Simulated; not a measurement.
GaPN: geometry relaxation (part 1 of 3)

The run: geometry relaxation of GaPN (slab, 3 atoms in the cell). Method and program: DFT PBE+D3(BJ), scalar-relativistic, plane waves, PAW, PAW set soft_1, spin-polarised.

The input holds or restrains some coordinates. Forces given for the steps count only the free coordinates. Figures and captions count atoms from 1; the log counts them from 0 in places.

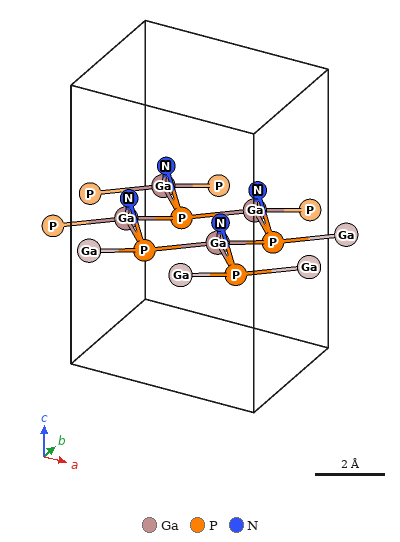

Fig. 1: The structure as given in the input (ball-and-stick view of the 2 × 2 repeat of the cell, with the vacuum cut short, seen slightly off an axis; neighbours outside the cell are drawn fainter). An atom can appear more than once, as a periodic image.

## Key numbers

| quantity | value |
| --- | --- |
| outcome | converged under the restraints of the input |
| electrons treated | 23 |
| free energy | −4920.3126 eV |
| work function, top face | 6.99 eV |
| work function, bottom face | 4.71 eV |
| Fermi energy | −2.905 eV |
| gap on the k-point mesh | none (metallic) |
| net moment of the cell | 0.75 μB |
| integrated absolute moment | 0.78 μB |
| final volume | 207.38 Å³ |
| work function (upper face) | 6.99 eV |
| largest force (length of the vector) at the end, held atoms and coordinates included | 1.474 eV/Å |
| hardware | 1 thread of Arm Neoverse V2, 24 GiB of memory available, shared host |
| wall time | 3.4 min |
| peak memory | 0.58 GiB |

The program warns: the exchange-correlation potential is rough where the density is thin.

## The input
```yaml
crystal:
  lattice:
    - [3.8812079347, 0.0, 0.0]
    - [-1.9406039674, 3.3612246689, 0.0]
    - [0.0, 0.0, 15.8968054313]
  atoms:
    - { symbol: Ga, position: [0.3333333333, 0.6666666667, 0.2765842137] }
    - { symbol: P, position: [0.6666666667, 0.3333333333, 0.2516228822] }
    - { symbol: "N", position: [0.5, 1.3333333333, 0.3430202341], spin: 3.0 }
basis:
  ecutwfc: 420
kpoints:
  mp_grid: { grid: [9, 9, 1] }
hamiltonian:
  xc: pbe
  pseudopotentials: { kind: paw, paw: { folder: soft_1 } }
  dispersion: d3bj
scf:
  occupations: { method: gaussian, width: 0.05 }
output:
  forces: true
  eigenvalues: true
  populations: true
  write_density: true
  write_potential: true
  elf: true
  volumetric_format: npy
magnetization:
  spin_polarized: true
relax:
  adjacent_minimum: "off"
  f_tol: 0.025
  max_steps: 16
  constraints: [{ sites: [0, 1] }, { sites: [2], fix: xy }]
efield:
  axis: 3
  dipole_correction: true
  ramp_width: 0.04
```

Run as:
```bash
dft run input.yaml --threads 1 --pin off --max-ram 3072MiB --backend cpu --events-out ev --progress --plain --runs-dir out
```

## What the program printed
```
Engine: dft, aarch64-unknown-linux-gnu
Pseudopotentials: kind: paw
Pseudopotential: Ga, paw, valence charge 13, recommended cutoff 420 eV (normal), [file]
Pseudopotential: P, paw, valence charge 5, recommended cutoff 420 eV (normal), [file]
Pseudopotential: N, paw, valence charge 5, recommended cutoff 420 eV (normal), [file]
Functional definition: PBE
  parameter kappa = 0.804
  parameter beta = 0.06672455060314922
  exchange = pbe_x(kappa = kappa, mu = beta*pi^2/3)
  correlation = pbe_c(beta = beta)
Crystal: 3 atoms, lattice volume = 207.384 Å³
Basis set: ecut = 420 eV, 4097 PW (Γ), exchange–correlation on 54×54×216 points (8 copies of the dense FFT grid, shifted against one another)
Bands: 17, of which v1, the nominal top of the filled ones, is band 12 counted from 1 (11 counted from 0)
Symmetry: 1 space group operations
k-points: 41 of 81 (time reversal used)
Non-local potential: Ga, projectors of the file, l = 0: 2, l = 1: 2, l = 2: 3, l = 3: 1
Non-local potential: P, projectors of the file, l = 0: 2, l = 1: 2, l = 2: 1
Non-local potential: N, projectors of the file, l = 0: 2, l = 1: 2, l = 2: 1
PAW form: soft (Blöchl's): semilocal exchange-correlation on the pseudo side does not see the compensation charge
PAW one-centre angular grid: Ga, 590 points (default); XC on 64 Gauss nodes
PAW one-centre angular grid: P, 110 points (default); XC on 64 Gauss nodes
PAW one-centre angular grid: N, 110 points (default); XC on 64 Gauss nodes
Initial density: superposition of atomic densities (neutral atoms: chi_scale 0, normalization atom)
Starting moments: Σ|m| = 3 μB on 1 of 3 sites
Initial wavefunctions: pseudopotential atomic-orbital guess
Functional: x = pbe(κ = 0.804, μ = 0.2195149727645171), c = pbe(β = 0.06672455060314922)
SCF iter   1: F=—  HF=-4920.192386 eV  |F-HF|=—  |Δ(HF+E_count)|=         —  Δρ=5.81e-2 (↑1.85e-2 ↓5.81e-2)  dr2=8.37e0  dr2_m=2.33e0  M=1.000 μB ∫|m|=1.234 μB  β_m=0.30  ethr=3.10e-3  p=0.000 e·Å  D=3.30e-6 V/Å  ΔV_dip=-0.00 eV  dr2_dipole=4.56e-1  V_vac-E_F(+/−)=6.86/6.86 eV  ⟨swp⟩=9.0  Hψ=10470  notcnv=0
efield: sawtooth ramp at fractional position 0.7773 (placed from the atoms, in the widest stretch of the axis that holds none; the zero of the levels goes with the place), width 0.0400; the density the first Hamiltonian is built on has a dipole p = 0.000 e·Å; the dipole correction subtracts the counter field D = 3.30e-6 V/Å, which shifts the + side's vacuum level by -0.00 eV against the − side's; the planar-averaged density in the ramp window peaks in size at 5.4e-6 e/Å³
preconditioner: auto → LDOS  [metal: Δε(μ)=0.023 eV  Ē_g=14.843 eV  σ=0.050 eV  W_gap=0.25  n_scr=14 (ndim 8)  ℏωp=12.4 eV  f_vac=0.674  D(μ)=1.35/eV (n_scr^D=4)]
spin=Collinear: LDOS preconditioning applied to the charge; magnetization (m = ρ↑ − ρ↓) channel mixes plain (no charge-response kernel on spin).
SCF iter   2: F=—  HF=-4920.320419 eV  |F-HF|=—  |Δ(HF+E_count)|=   1.28e-1  Δρ=4.22e-2 (↑1.33e-2 ↓4.22e-2)  dr2=5.12e0  dr2_m=1.19e0  M=0.994 μB ∫|m|=1.158 μB  β_m=0.30  ethr=3.10e-3  p=-0.021 e·Å  D=-1.85e-2 V/Å  ΔV_dip=0.29 eV  dr2_dipole=3.59e-1  V_vac-E_F(+/−)=6.63/6.33 eV  ⟨swp⟩=2.9  Hψ=2998  notcnv=0  defer=104  κ⁻¹=1.0e0(r=1)
SCF iter   3: F=—  HF=-4919.794051 eV  |F-HF|=—  |Δ(HF+E_count)|=   5.26e-1  Δρ=2.14e-2 (↑2.14e-2 ↓1.73e-2)  dr2=3.81e-1  dr2_m=5.72e-1  M=0.997 μB ∫|m|=1.127 μB  β_m=0.30  ethr=3.10e-3  p=-0.101 e·Å  D=-8.80e-2 V/Å  ΔV_dip=1.40 eV  dr2_dipole=1.29e-2  V_vac-E_F(+/−)=5.94/4.54 eV  ⟨swp⟩=4.6  Hψ=4058  notcnv=0  defer=107  κ⁻¹=1.2e-2(r=2)
SCF iter   4: F=—  HF=-4920.027510 eV  |F-HF|=—  |Δ(HF+E_count)|=   2.33e-1  Δρ=1.78e-2 (↑1.03e-2 ↓1.78e-2)  dr2=5.20e-1  dr2_m=3.40e-1  M=0.946 μB ∫|m|=1.051 μB  β_m=0.30  ethr=1.66e-3  p=-0.100 e·Å  D=-8.76e-2 V/Å  ΔV_dip=1.39 eV  dr2_dipole=5.15e-2  V_vac-E_F(+/−)=6.45/5.05 eV  ⟨swp⟩=2.9  Hψ=2944  notcnv=0  defer=105  κ⁻¹=3.7e-3(r=3)
SCF iter   5: F=—  HF=-4920.090112 eV  |F-HF|=—  |Δ(HF+E_count)|=   6.26e-2  Δρ=1.25e-2 (↑8.35e-3 ↓1.25e-2)  dr2=1.65e-1  dr2_m=1.94e-1  M=0.923 μB ∫|m|=1.008 μB  β_m=0.30  ethr=1.66e-3  p=-0.125 e·Å  D=-1.09e-1 V/Å  ΔV_dip=1.73 eV  dr2_dipole=1.64e-2  V_vac-E_F(+/−)=6.55/4.82 eV  ⟨swp⟩=2.0  Hψ=1784  notcnv=0  defer=105  κ⁻¹=1.9e-4(r=4)
SCF iter   6: F=—  HF=-4920.138736 eV  |F-HF|=—  |Δ(HF+E_count)|=   4.86e-2  Δρ=8.96e-3 (↑6.75e-3 ↓8.96e-3)  dr2=3.30e-2  dr2_m=1.16e-1  M=0.892 μB ∫|m|=0.965 μB  β_m=0.30  ethr=7.19e-4  p=-0.140 e·Å  D=-1.22e-1 V/Å  ΔV_dip=1.95 eV  dr2_dipole=2.92e-3  V_vac-E_F(+/−)=6.66/4.72 eV  ⟨swp⟩=2.2  Hψ=1889  notcnv=0  defer=105  κ⁻¹=4.8e-5(r=5)
SCF iter   7: F=—  HF=-4920.171388 eV  |F-HF|=—  |Δ(HF+E_count)|=   3.27e-2  Δρ=6.60e-3 (↑5.82e-3 ↓6.60e-3)  dr2=2.99e-3  dr2_m=7.31e-2  M=0.860 μB ∫|m|=0.924 μB  β_m=1.20  ethr=1.44e-4  p=-0.148 e·Å  D=-1.30e-1 V/Å  ΔV_dip=2.06 eV  dr2_dipole=1.62e-4  V_vac-E_F(+/−)=6.72/4.66 eV  ⟨swp⟩=2.5  Hψ=1921  notcnv=0  defer=105
Mixer restart at iter 7: flushing history
spin-set hold released at iteration 7 (site moments contracting): the magnetisation degrees of freedom join the quasi-Newton model from the next iteration; the mixer history was flushed
SCF iter   8: F=—  HF=-4920.215724 eV  |F-HF|=—  |Δ(HF+E_count)|=   4.43e-2  Δρ=1.92e-3 (↑1.09e-3 ↓1.92e-3)  dr2=7.46e-3  dr2_m=3.83e-3  M=0.769 μB ∫|m|=0.810 μB  β_m=0.35  ethr=1.30e-5  p=-0.148 e·Å  D=-1.29e-1 V/Å  ΔV_dip=2.05 eV  dr2_dipole=6.19e-4  V_vac-E_F(+/−)=6.74/4.69 eV  ⟨swp⟩=3.4  Hψ=3350  notcnv=0  defer=105
density mixer auto → msr1: a metal under ldos (density of states about μ 0.88 of a free-electron gas's, 14 screened modes)
SCF iter   9: F=—  HF=-4920.224286 eV  |F-HF|=—  |Δ(HF+E_count)|=   8.56e-3  Δρ=1.13e-3 (↑7.66e-4 ↓1.13e-3)  dr2=4.39e-3  dr2_m=1.33e-3  M=0.737 μB ∫|m|=0.770 μB  β_m=0.67  ethr=1.30e-5  p=-0.149 e·Å  D=-1.30e-1 V/Å  ΔV_dip=2.06 eV  dr2_dipole=4.12e-4  V_vac-E_F(+/−)=6.76/4.69 eV  ⟨swp⟩=2.1  Hψ=2435  notcnv=0  defer=104
SCF iter  10: F=—  HF=-4920.235617 eV  |F-HF|=—  |Δ(HF+E_count)|=   1.13e-2  Δρ=6.08e-4 (↑5.09e-4 ↓6.08e-4)  dr2=3.43e-4  dr2_m=5.56e-4  M=0.660 μB ∫|m|=0.682 μB  β_m=0.83  ethr=1.30e-5  p=-0.151 e·Å  D=-1.32e-1 V/Å  ΔV_dip=2.09 eV  dr2_dipole=2.29e-5  V_vac-E_F(+/−)=6.78/4.69 eV  ⟨swp⟩=2.3  Hψ=2621  notcnv=0  defer=104
SCF iter  11: F=—  HF=-4920.236787 eV  |F-HF|=—  |Δ(HF+E_count)|=   1.17e-3  Δρ=3.01e-4 (↑2.88e-4 ↓3.01e-4)  dr2=6.42e-5  dr2_m=1.52e-4  M=0.621 μB ∫|m|=0.639 μB  β_m=0.92  ethr=1.49e-6  p=-0.151 e·Å  D=-1.32e-1 V/Å  ΔV_dip=2.10 eV  dr2_dipole=3.03e-6  V_vac-E_F(+/−)=6.78/4.68 eV  ⟨swp⟩=3.0  Hψ=2714  notcnv=0  defer=104
SCF iter  12: F=—  HF=-4920.237085 eV  |F-HF|=—  |Δ(HF+E_count)|=   2.98e-4  Δρ=1.69e-4 (↑1.34e-4 ↓1.69e-4)  dr2=4.73e-5  dr2_m=3.36e-5  M=0.602 μB ∫|m|=0.618 μB  β_m=0.79  ethr=2.79e-7  p=-0.152 e·Å  D=-1.32e-1 V/Å  ΔV_dip=2.10 eV  dr2_dipole=2.39e-6  V_vac-E_F(+/−)=6.77/4.66 eV  ⟨swp⟩=3.0  Hψ=2893  notcnv=0  defer=104
SCF iter  13: F=—  HF=-4920.237099 eV  |F-HF|=—  |Δ(HF+E_count)|=   1.41e-5  Δρ=4.17e-5 (↑3.32e-5 ↓4.17e-5)  dr2=3.33e-6  dr2_m=1.88e-6  M=0.605 μB ∫|m|=0.621 μB  β_m=0.72  ethr=6.79e-8  p=-0.152 e·Å  D=-1.32e-1 V/Å  ΔV_dip=2.10 eV  dr2_dipole=1.31e-7  V_vac-E_F(+/−)=6.77/4.67 eV  ⟨swp⟩=21.0  Hψ=15875  notcnv=0
SCF iter  14: F=—  HF=-4920.237100 eV  |F-HF|=—  |Δ(HF+E_count)|=   1.11e-6  Δρ=1.74e-5 (↑1.59e-5 ↓1.74e-5)  dr2=1.76e-7  dr2_m=4.84e-7  M=0.606 μB ∫|m|=0.622 μB  β_m=0.78  ethr=1.45e-8  p=-0.152 e·Å  D=-1.32e-1 V/Å  ΔV_dip=2.10 eV  dr2_dipole=1.59e-9  V_vac-E_F(+/−)=6.77/4.67 eV  ⟨swp⟩=16.0  Hψ=13307  notcnv=0
SCF iter  15: F=—  HF=-4920.237101 eV  |F-HF|=—  |Δ(HF+E_count)|=   1.38e-6  Δρ=6.95e-6 (↑6.11e-6 ↓6.95e-6)  dr2=8.23e-8  dr2_m=7.01e-8  M=0.605 μB ∫|m|=0.621 μB  β_m=0.89  ethr=7.65e-10  p=-0.152 e·Å  D=-1.32e-1 V/Å  ΔV_dip=2.10 eV  dr2_dipole=5.99e-9  V_vac-E_F(+/−)=6.77/4.67 eV  ⟨swp⟩=15.5  Hψ=12318  notcnv=0
SCF iter  16: F=-4920.237102 eV  HF=-4920.237102 eV  |F-HF|=2.74e-8  |Δ(HF+E_count)|=   2.42e-7  Δρ=3.09e-6 (↑3.09e-6 ↓2.67e-6)  dr2=1.96e-8  dr2_m=1.34e-8  M=0.605 μB ∫|m|=0.621 μB  ethr=3.58e-10  p=-0.152 e·Å  D=-1.32e-1 V/Å  ΔV_dip=2.10 eV  dr2_dipole=1.40e-9  V_vac-E_F(+/−)=6.77/4.67 eV  ⟨swp⟩=13.5  Hψ=11109  notcnv=0
SCF 1 converged in 16 iterations: F = -4920.237102 eV  dr2 = 1.96e-8
  greatest PAW one-centre occupation: 0.995 electrons in one spin orbital (limit 2), on the Ga atom at site 0 (counted from 0), in its partial waves of l = 2
relax step   1: F+E_penalty+E_count = -4920.23710155 eV  Δ(F+E_penalty+E_count) = +0.000e0 eV  max|allowed force component| = 2.034e0 eV/Å  Δτ_max = 0.0000 Å  (16 SCF iters, dr2 threshold 1.56e-5 eV, accepted)
Initial density: handed on by an earlier stage of this run
Starting moments: Σ|m| = 3 μB on 1 of 3 sites; this step starts from the density that it was given
Initial wavefunctions: those handed on with the density
iter 1 solved again at ethr=6.63e-5 eV; its pass at ethr=3.10e-3 eV (dr2=1.52e-2 eV) is discarded
SCF iter   1: F=—  HF=-4920.275369 eV  |F-HF|=—  |Δ(HF+E_count)|=         —  Δρ=2.59e-3 (↑1.73e-3 ↓2.59e-3)  dr2=1.55e-2  dr2_m=5.84e-3  M=0.615 μB ∫|m|=0.634 μB  β_m=1.20  ethr=6.63e-5  p=-0.152 e·Å  D=-1.32e-1 V/Å  ΔV_dip=2.10 eV  dr2_dipole=2.13e-4  V_vac-E_F(+/−)=6.76/4.65 eV  ⟨swp⟩=2.0  Hψ=5194  notcnv=0  defer=95
efield: sawtooth ramp at fractional position 0.7773 (handed on by an earlier solve), width 0.0400; the density the first Hamiltonian is built on has a dipole p = -0.152 e·Å; the dipole correction subtracts the counter field D = -1.32e-1 V/Å, which shifts the + side's vacuum level by +2.10 eV against the − side's; the planar-averaged density in the ramp window peaks in size at 5.6e-6 e/Å³
preconditioner: auto → LDOS  [metal: Δε(μ)=0.011 eV  Ē_g=14.542 eV  σ=0.050 eV  W_gap=0.12  n_scr=14 (ndim 8)  ℏωp=12.4 eV  f_vac=0.696  D(μ)=2.37/eV (n_scr^D=6)]
spin=Collinear: LDOS preconditioning applied to the charge; magnetization (m = ρ↑ − ρ↓) channel mixes plain (no charge-response kernel on spin).
SCF iter   2: F=—  HF=-4920.279427 eV  |F-HF|=—  |Δ(HF+E_count)|=   4.06e-3  Δρ=9.85e-4 (↑8.95e-4 ↓9.85e-4)  dr2=7.92e-3  dr2_m=6.45e-5  M=0.617 μB ∫|m|=0.635 μB  β_m=0.32  ethr=6.63e-5  p=-0.153 e·Å  D=-1.34e-1 V/Å  ΔV_dip=2.13 eV  dr2_dipole=1.70e-4  V_vac-E_F(+/−)=6.79/4.66 eV  ⟨swp⟩=2.0  Hψ=2097  notcnv=0  defer=95
density mixer auto → msr1: a metal under ldos (density of states about μ 0.93 of a free-electron gas's, 14 screened modes)
SCF iter   3: F=—  HF=-4920.278010 eV  |F-HF|=—  |Δ(HF+E_count)|=   1.42e-3  Δρ=7.31e-4 (↑7.31e-4 ↓6.94e-4)  dr2=3.61e-3  dr2_m=3.05e-4  M=0.618 μB ∫|m|=0.636 μB  β_m=0.62  ethr=3.45e-5  p=-0.155 e·Å  D=-1.35e-1 V/Å  ΔV_dip=2.15 eV  dr2_dipole=1.30e-4  V_vac-E_F(+/−)=6.82/4.67 eV  ⟨swp⟩=1.0  Hψ=1313  notcnv=0  defer=95
SCF iter   4: F=—  HF=-4920.277948 eV  |F-HF|=—  |Δ(HF+E_count)|=   6.23e-5  Δρ=2.14e-4 (↑1.68e-4 ↓2.14e-4)  dr2=5.15e-4  dr2_m=4.99e-6  M=0.620 μB ∫|m|=0.638 μB  β_m=0.70  ethr=1.57e-5  p=-0.157 e·Å  D=-1.37e-1 V/Å  ΔV_dip=2.18 eV  dr2_dipole=4.96e-5  V_vac-E_F(+/−)=6.85/4.67 eV  ⟨swp⟩=2.0  Hψ=1539  notcnv=0  defer=95
SCF iter   5: F=—  HF=-4920.278072 eV  |F-HF|=—  |Δ(HF+E_count)|=   1.25e-4  Δρ=7.76e-5 (↑6.52e-5 ↓7.76e-5)  dr2=8.20e-5  dr2_m=6.39e-7  M=0.621 μB ∫|m|=0.639 μB  β_m=0.76  ethr=2.24e-6  p=-0.157 e·Å  D=-1.37e-1 V/Å  ΔV_dip=2.18 eV  dr2_dipole=1.04e-5  V_vac-E_F(+/−)=6.85/4.68 eV  ⟨swp⟩=2.0  Hψ=1654  notcnv=0  defer=95
SCF iter   6: F=-4920.278090 eV  HF=-4920.278091 eV  |F-HF|=8.83e-7  |Δ(HF+E_count)|=   1.90e-5  Δρ=1.88e-5 (↑1.88e-5 ↓1.62e-5)  dr2=3.95e-6  dr2_m=1.09e-7  M=0.622 μB ∫|m|=0.640 μB  ethr=3.56e-7  p=-0.157 e·Å  D=-1.37e-1 V/Å  ΔV_dip=2.17 eV  dr2_dipole=7.64e-7  V_vac-E_F(+/−)=6.85/4.68 eV  ⟨swp⟩=19.9  Hψ=16014  notcnv=0
SCF 2 converged in 6 iterations: F = -4920.278090 eV  dr2 = 3.95e-6
  Residual-converged pass: ⟨swp⟩=1.1  Hψ=1732  notcnv=0  max |occ|·‖R‖ = 7.0e-9 eV (tolerance 1.0e-8 eV)  dr2=3.95e-6  dr2_m=1.09e-7  dr2_onsite=5.99e-7  max |Δocc| = 1.7e-10
relax step   2: F+E_penalty+E_count = -4920.27809046 eV  Δ(F+E_penalty+E_count) = -4.099e-2 eV  max|allowed force component| = 1.303e0 eV/Å  Δτ_max = 0.0247 Å  (6 SCF iters, dr2 threshold 1.00e-4 eV, accepted)
```
